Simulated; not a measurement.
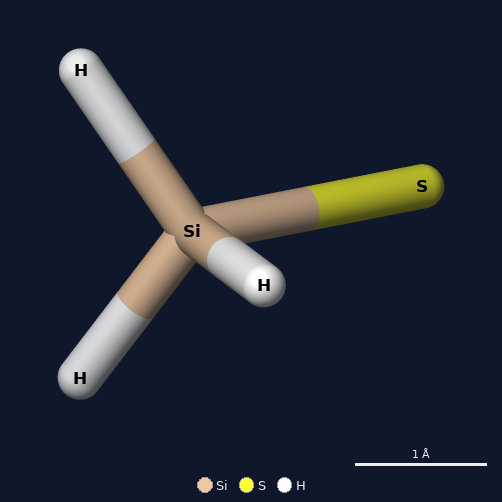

The picture shows a molecular structure as a stick model. Every bond is drawn as one stick, whatever its order.

Charge 0, doublet. Computed geometry: PBE-D4/def2-SVP optimisation. No frequency run is at hand to confirm it as a minimum.

> What is the molecular formula?

H₃SSi, 5 atoms: 3 hydrogen, 1 sulfur and 1 silicon.

> Give a SMILES string for it.

[SiH3][S]

> How many bonds of each kind are drawn?

3 Si–H, 1 S–Si.

> Name functional groups in it.

Among them: Si–H bond.

Timing: the run behind this (5 atoms in its input) took 31 s of wall time on 2 threads of AMD EPYC 7R13. The host was shared, and the program was a development build.
